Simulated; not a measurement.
# Li wire along [111], 5 atoms a period: bands by functional and under strain, part 2 of 3

Aim: is the Li wire along [111], 5 atoms a period a metal or a semiconductor?

DFT PBE, plane waves, PAW; relaxation of a wire's period (the session's first sound run).

So far. Step 2 (The relaxed wire): The cell's length comes to 3.059 Å with spin left out.

## Step 3: Bands of the perfect wire

This step: DFT PBE, plane waves, PAW; channels and complex bands of a perfect wire.

At the relaxed period the Bloch states of the perfect wire are found at each energy: those that move forward count the open channels, and those that decay describe how a disturbance dies away inside the wire itself. An energy step of 0.035 eV is under the 0.039 eV that the program asks for its thermal average at 300 K.

File input.yaml:

```yaml
crystal:
  lattice:
    - [11.665, 0.0, 0.0]
    - [0.0, 11.013, 0.0]
    - [0.0, 0.0, 3.0585818592]
  atoms:
    - { symbol: Li, position: [0.541111066, 0.423478632, 0.80781046] }
    - { symbol: Li, position: [0.43869594, 0.624323559, 0.299403374] }
    - { symbol: Li, position: [0.776114365, 0.431052462, 0.302004243] }
    - { symbol: Li, position: [0.285752545, 0.450633401, 0.793149476] }
    - { symbol: Li, position: [0.666828782, 0.634299557, 0.797632447] }
kpoints:
  mp_grid: { grid: [1, 1, 27] }
  band_path: { path: ["Γ", Z], npoints: 50 }
scf:
  occupations: { method: fermi_dirac, width: 0.05 }
hamiltonian:
  xc: pbe
output:
  transmission:
    e_range: [-2, 2]
    de: 0.035
    kmesh: [1, 1]
    reduced_basis: true
    leads: [[0, 0]]
  dos: { e_range: [-5, 4] }
  write_potential: true
  write_density: true
  volumetric_format: npy
  elf: true
```

Command:

```sh
$ dft run input.yaml --threads 8 --pin off --max-ram 16384MiB --backend cpu --events-out ev --progress --plain --runs-dir out
```

Numbers of over 12 decimals in the logs are rounded to 6 here.

The log of the run:

```text
[...]
Crystal: 5 atoms, lattice volume = 392.926 Å³
Basis set: ecut = 420 eV, 7629 PW (Γ)
Bands: 13, of which v1, the nominal top of the filled ones, is band 8 counted from 1 (7 counted from 0)
Symmetry: 1 space group operations
[...]
k-points: 14 of 27 (time reversal used)
[...]
SCF iter   1: F=—  HF=-1021.275959 eV  |F-HF|=—  |Δ(HF+E_count)|=         —  Δρ=1.54e-3  dr2=1.21e-1  ethr=1.77e-3  ⟨swp⟩=7.9  Hψ=1414  notcnv=0
[...]
SCF iter   7: F=-1021.267230 eV  HF=-1021.267230 eV  |F-HF|=1.62e-8  |Δ(HF+E_count)|=   4.66e-7  Δρ=1.22e-6  dr2=2.23e-8  ethr=6.67e-10  ⟨swp⟩=4.8  Hψ=684  notcnv=0
SCF 1 converged in 7 iterations: F = -1021.267230 eV  dr2 = 2.23e-8
[...]
NSCF: frozen V_eff on 51 k-points
transmission: 4 of 24 steps passed
transmission: 8 of 24 steps passed
[...]
transmission: 24 of 24 steps passed
WARN: The output density's exchange-correlation potential varies sharply where the density is thin. Do not read a vacuum level from v_tot or v_xc, or from such a field of the output density. On a cell that repeats whose density bears no net charge and no dipole along the vacuum's axis use v_es (v_loc + v_h of the components); under efield.dipole_correction with no amplitude use v_es + v_field, which holds any externa [...]
SCF converged after 7 iterations
Free energy (F): -1021.267230 eV
[...]
Internal energy: -1021.243083 eV  (E = F + TS)
E sigma→0 (E₀):  -1021.255156 eV
Entropy (-TS):   -0.024147 eV (-4.829 meV/atom)
Fermi energy:    -1.829604 eV
[...]
--- Band table (eV; the first three rows and the last of 14) ---
  k-point 0: bands = [... 4 lower, -48.7547, -4.5093, -3.4101, -2.5827, -2.1028, -1.3042, -1.1564, -0.6193, ... 1 higher]
  k-point 1: bands = [... 4 lower, -48.7546, -4.4930, -3.3935, -2.5652, -2.0836, -1.2852, -1.1348, -0.5982, ... 1 higher]
  k-point 2: bands = [... 4 lower, -48.7544, -4.4441, -3.3438, -2.5130, -2.0261, -1.2284, -1.0701, -0.5349, ... 1 higher]
  k-point 13: bands = [... 4 lower, -48.7492, -1.8937, -1.3909, -1.0390, -0.8027, 0.4592, 1.4258, 1.8807, ... 1 higher]
--- Transmission ---
  basis      : 1135 plane waves across, 4 finite elements along
  points     : 1, standing for a mesh of 1 x 1
  filling    : by the input's occupations and mesh, since the crystals that have channels conduct as metals do. If one of these is a semiconductor, that mesh has misplaced its level
  energies   : 115 from -2.000000 to 1.990000 eV about the Fermi level, 0.035000 eV apart; the leads are filled to 0.000000 eV, and channels, transmission and decay are at -0.005000 eV
  crystal 0  : Li5, at the sites [0, 0], period 3.0586 Å: whole cells are its period
    offset         : up to 0.0000 Å between an atom of the period and one for which it stands
    filled         : 1.3 meV over the level at which it is neutral
    channels       : 4.000000e0 a spin
    conductance    : 2.2519e14 S/m² at 300 K; may be off by some 0.0 % by where its bands' edges are placed, 0.3 % from the distance to neutral
```

It took 41 s on 8 threads of AMD EPYC 9R14 (Zen 4), shared host; peak memory 1.6 GiB.

Reading the cycles: dr2 is the Hartree energy of the density residual (eV), the measure of convergence; HF is the Harris–Foulkes estimate of the energy, which meets the free energy F at convergence.

This step gave:

| Item | Value |
| --- | --- |
| channels at the energy nearest the Fermi level, one spin | 4 |
| conductance of the lead as this run defines it | 3.734 G₀ |
| band gap | 0 eV |

Table of open channels of the lead, one spin by energy, zero at the Fermi level:

```tsv
energy (eV)	open channels of the lead, one spin
-2.0000	1
-1.7550	1
-1.5100	2
-1.2650	2
-0.9850	2
-0.7400	3
-0.4950	3
-0.2500	4
-0.0050	4
0.2400	3
0.4850	4
0.7650	6
1.0100	4
1.2550	5
1.5000	4
1.7450	4
```

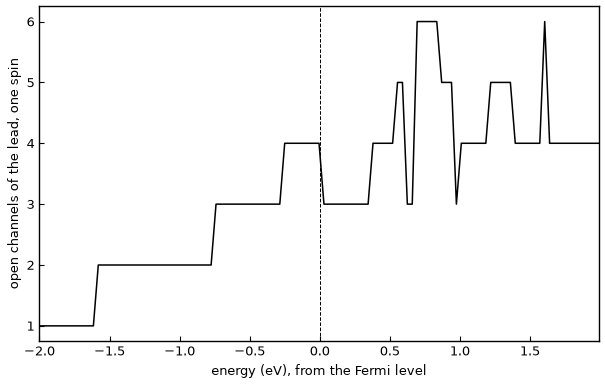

Open channels of the lead, one spin against energy.

The slowest values at each energy, most degenerate partners merged, listed up to 1.5 1/Å. Im kz of the slowest decaying states against energy, zero at the Fermi level:

```tsv
energy (eV)	decay 1 (Å⁻¹)	decay 2 (Å⁻¹)	decay 3 (Å⁻¹)	decay 4 (Å⁻¹)
-2.000	0.381	0.631	0.711	0.839
-1.510	0.495	0.604	0.757	0.770
-0.985	0.276	0.460	0.657	0.670
-0.495	0.258	0.544	0.561	0.679
-0.005	0.396	0.427	0.574	0.624
0.485	0.111	0.225	0.444	0.504
1.010	0.0241	0.234	0.327	0.598
1.500	0.0382	0.161	0.470	0.622
```

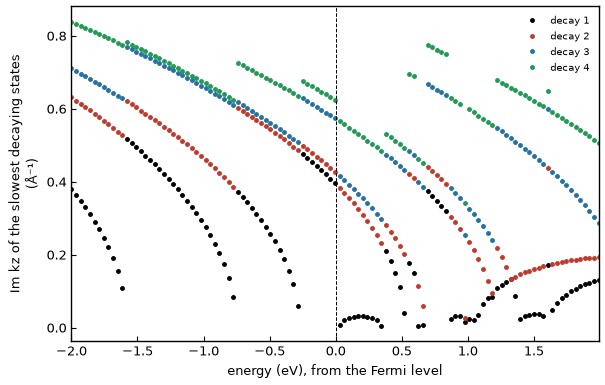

Im kz of the slowest decaying states, plotted against energy.

Electronic bands along the path, in eV, zero at the Fermi level:

```tsv
point	band 6	band 7	band 8	band 9	band 10	band 11
Γ	-2.68	-1.58	-0.75	-0.27	0.53	0.67
Z	0.03	0.35	0.84	1.00	2.31	3.26
```

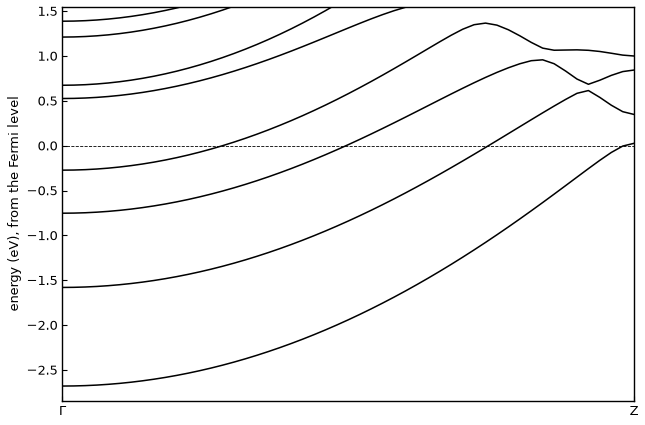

Electronic bands along the path.

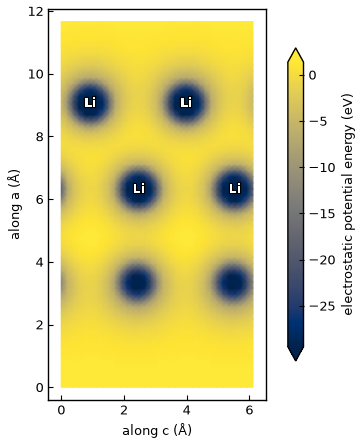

Electrostatic potential energy in the ca plane at fractional y = 0.423, with atoms of Li within 0.2 Å of it. With pseudopotentials it is smooth inside the atoms' cores, unlike the true potential.

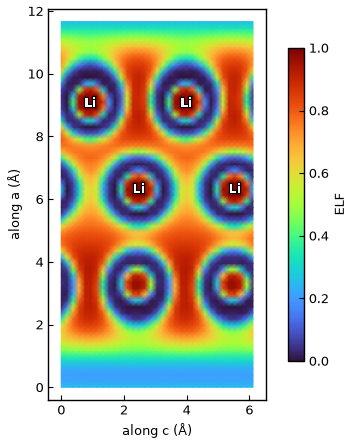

ELF in the ca plane at fractional y = 0.423, with atoms of Li within 0.2 Å of it. It is the smooth field of the valence electrons, not physical close to the nuclei.

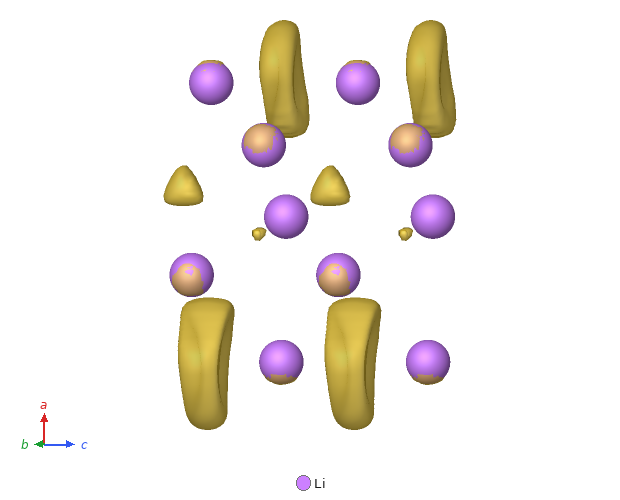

Surface of ELF = 0.85. 1×1×2 cells are drawn.

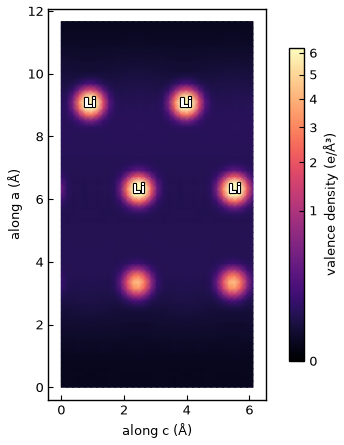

Valence density in the ca plane at fractional y = 0.423, with atoms of Li within 0.2 Å of it. It is the smooth field of the valence electrons, not physical close to the nuclei. The colour scale is stretched toward low values.

By hand: the program gives 2.2519 × 10^14 S/m² over the cell's cross-section of 128.47 Å² = 1.285 × 10^-18 m², so one cell conducts 2.893 × 10^-4 S. Divided by G0 = 2e²/h = 7.748 × 10^-5 S this is 3.73 G0, a resistance of 3.46 kΩ.

At the computed energy nearest the Fermi level there are 4 channels a spin, and the thermal average gives 3.73 G₀.

## Step 4: Levels at the same atoms, level LDA, cutoff 420 eV

This step: DFT LDA, plane waves, PAW; bands of a perfect wire at the PBE geometry.

The atoms stay at the PBE geometry and the functional changes. At fixed atoms LDA and the gradient-corrected functionals usually give like bands; this run checks that. Against the first PBE run of this kind, the mesh along the wire has 20 points against 27.

input.yaml, the sections that differ from step 3:

```yaml
kpoints:
  mp_grid: { grid: [1, 1, 20] }
  band_path: { path: ["Γ", Z], npoints: 50 }
hamiltonian:
  xc: lda
# crystal, scf: as in step 3
# output: removed
```

The log of the run:

```text
[...]
Crystal: 5 atoms, lattice volume = 392.926 Å³
Basis set: ecut = 420 eV, 7629 PW (Γ)
Bands: 13, of which v1, the nominal top of the filled ones, is band 8 counted from 1 (7 counted from 0)
Symmetry: 1 space group operations
[...]
k-points: 11 of 20 (time reversal used)
[...]
SCF iter   1: F=—  HF=-1005.874136 eV  |F-HF|=—  |Δ(HF+E_count)|=         —  Δρ=2.80e-3  dr2=1.37e-1  ethr=1.77e-3  ⟨swp⟩=7.7  Hψ=1075  notcnv=0
[...]
SCF iter   7: F=-1005.837249 eV  HF=-1005.837249 eV  |F-HF|=4.22e-9  |Δ(HF+E_count)|=   2.69e-7  Δρ=1.69e-6  dr2=3.94e-8  ethr=6.67e-10  ⟨swp⟩=4.3  Hψ=496  notcnv=0
SCF 1 converged in 7 iterations: F = -1005.837249 eV  dr2 = 3.94e-8
[...]
SCF converged after 7 iterations
Free energy (F): -1005.837249 eV
[...]
Internal energy: -1005.814561 eV  (E = F + TS)
E sigma→0 (E₀):  -1005.825905 eV
Entropy (-TS):   -0.022688 eV (-4.538 meV/atom)
Fermi energy:    -1.895895 eV
[...]
--- Band table (eV; the first three rows and the last of 11) ---
  k-point 0: bands = [... 4 lower, -47.9498, -4.5557, -3.4654, -2.6433, -2.1769, -1.3845, -1.2571, -0.7212, ... 1 higher]
  k-point 1: bands = [... 4 lower, -47.9497, -4.5265, -3.4356, -2.6118, -2.1421, -1.3499, -1.2179, -0.6827, ... 1 higher]
  k-point 2: bands = [... 4 lower, -47.9493, -4.4390, -3.3464, -2.5179, -2.0379, -1.2474, -1.1004, -0.5676, ... 1 higher]
  k-point 10: bands = [... 4 lower, -47.9437, -1.8966, -1.5771, -1.0909, -0.9289, 0.3799, 1.3302, 1.8644, ... 1 higher]
```

Wall time 2 s (8 threads); peak memory 0.71 GiB.

Numbers from this step:

| Quantity | Value |
| --- | --- |
| energy at zero smearing | -1005.8259 eV |

The electronic bands at the labelled points (eV, zero at the Fermi level):

```tsv
point	band 6	band 7	band 8	band 9	band 10	band 11
Γ	-2.66	-1.57	-0.75	-0.28	0.51	0.64
Z	0.00	0.32	0.81	0.97	2.28	3.23
```

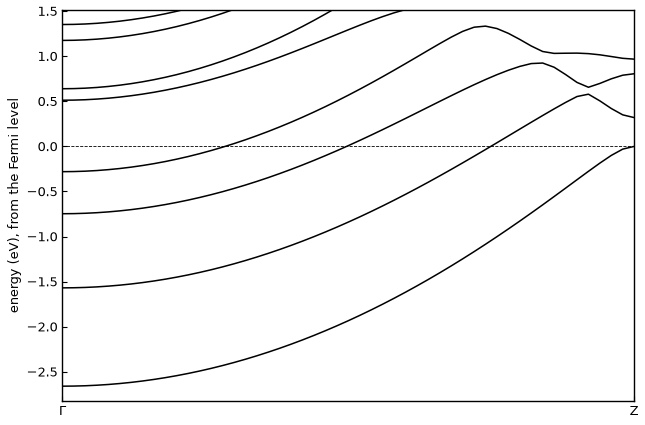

Electronic bands along the path.

Bands cross the Fermi level, as under PBE at the relaxed period.

## Step 5: Another level of theory, level PBEsol, cutoff 420 eV

This step: DFT PBEsol, plane waves, PAW; bands of a perfect wire at the PBE geometry.

The atoms stay at the PBE geometry and the functional changes. At fixed atoms LDA and the gradient-corrected functionals usually give like bands; this run checks that. Against the first PBE run of this kind, the mesh along the wire has 20 points against 27.

Changes to input.yaml since step 4:

```diff
@@ -17,2 +17,2 @@
 hamiltonian:
-  xc: lda
+  xc: pbesol
```

The log of the run:

```text
[...]
Crystal: 5 atoms, lattice volume = 392.926 Å³
Basis set: ecut = 420 eV, 7629 PW (Γ)
Bands: 13, of which v1, the nominal top of the filled ones, is band 8 counted from 1 (7 counted from 0)
Symmetry: 1 space group operations
[...]
k-points: 11 of 20 (time reversal used)
[...]
--- Band table (eV; the first three rows and the last of 11) ---
  k-point 0: bands = [... 4 lower, -48.2051, -4.5200, -3.4103, -2.5866, -2.1155, -1.3131, -1.1718, -0.6296, ... 1 higher]
  k-point 1: bands = [... 4 lower, -48.2049, -4.4903, -3.3800, -2.5548, -2.0804, -1.2783, -1.1324, -0.5909, ... 1 higher]
  k-point 2: bands = [... 4 lower, -48.2045, -4.4013, -3.2894, -2.4596, -1.9755, -1.1750, -1.0145, -0.4749, ... 1 higher]
  k-point 10: bands = [... 4 lower, -48.1993, -1.8151, -1.4901, -0.9819, -0.8245, 0.4846, 1.4230, 1.9371, ... 1 higher]
[key lines of the parts left out:]
SCF converged after 7 iterations
Free energy (F): -1012.710174 eV
Fermi energy:    -1.826425 eV
```

Run time: 2 s. Hardware: 8 threads; peak memory 0.74 GiB.

Electronic bands along the path, in eV, zero at the Fermi level:

```tsv
point	band 6	band 7	band 8	band 9	band 10	band 11
Γ	-2.69	-1.58	-0.76	-0.29	0.51	0.65
Z	0.01	0.34	0.84	1.00	2.31	3.25
```

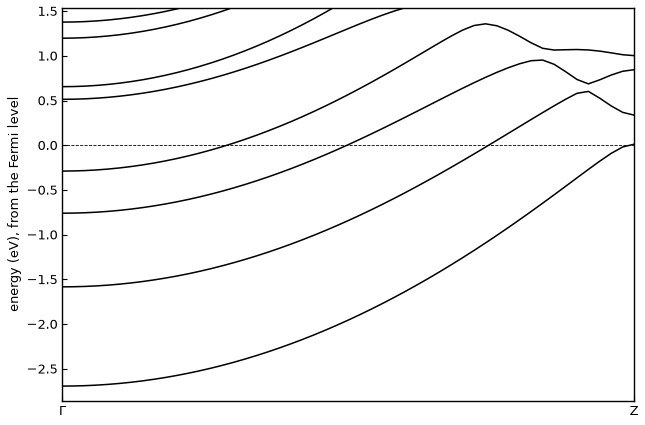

Electronic bands along the path.

Bands cross the Fermi level, as under PBE at the relaxed period.

## Step 6: Levels at the same atoms, level r2SCAN, cutoff 500 eV

This step: DFT r2SCAN, plane waves, PAW; bands of a perfect wire at the PBE geometry.

The atoms stay at the PBE geometry and the functional changes. r2SCAN also reads the kinetic-energy density; it often gives larger moments and wider gaps than PBE, at a higher cost. Against the first PBE run of this kind, the cutoff is 500 eV against 420 and the mesh along the wire has 20 points against 27.

Changes to input.yaml since step 5:

```diff
@@ -17,2 +17,2 @@
 hamiltonian:
-  xc: pbesol
+  xc: r2scan
```

The log of the run:

```text
[...]
Crystal: 5 atoms, lattice volume = 392.926 Å³
Basis set: ecut = 500 eV, 9969 PW (Γ), exchange–correlation on 360×324×96 points (64 copies of the dense FFT grid, shifted against one another)
Bands: 13, of which v1, the nominal top of the filled ones, is band 8 counted from 1 (7 counted from 0)
Symmetry: 1 space group operations
[...]
k-points: 11 of 20 (time reversal used)
[...]
--- Band table (eV; the first three rows and the last of 11) ---
  k-point 0: bands = [... 4 lower, -50.3323, -4.7601, -3.5377, -2.6528, -2.1405, -1.2244, -1.0802, -0.4585, ... 1 higher]
  k-point 1: bands = [... 4 lower, -50.3321, -4.7274, -3.5042, -2.6171, -2.1013, -1.1857, -1.0370, -0.4156, ... 1 higher]
  k-point 2: bands = [... 4 lower, -50.3317, -4.6291, -3.4041, -2.5108, -1.9840, -1.0705, -0.9074, -0.2870, ... 1 higher]
  k-point 10: bands = [... 4 lower, -50.3264, -1.7842, -1.4214, -0.8421, -0.6808, 0.7547, 1.8000, 2.3518, ... 1 higher]
[key lines of the parts left out:]
SCF converged after 8 iterations
Free energy (F): -1023.440452 eV
Fermi energy:    -1.806834 eV
```

It took 4.7 s on 8 threads; peak memory 0.95 GiB.

The electronic bands at the labelled points (eV, zero at the Fermi level):

```tsv
point	band 6	band 7	band 8	band 9	band 10	band 11
Γ	-2.95	-1.73	-0.85	-0.33	0.58	0.73
Z	0.02	0.39	0.96	1.13	2.56	3.61
```

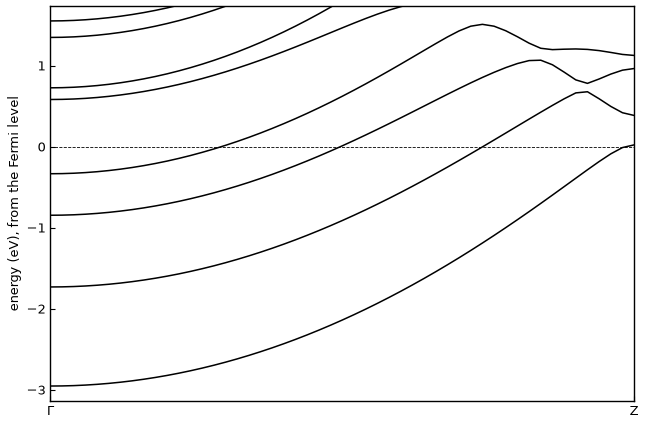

Electronic bands along the path.

Bands cross the Fermi level, as under PBE at the relaxed period.

(Part 2 of 3 ends here.)

[Logs are printed without paths, hosts, clocks, repeated set-up lines and the standing remarks that a program may print on its own settings, such as how far it seeks lower states.]

[Hosts, paths, dates, database ids (printed as entryN), source tags and the programs' standing remarks are cut or masked in the printed files.]
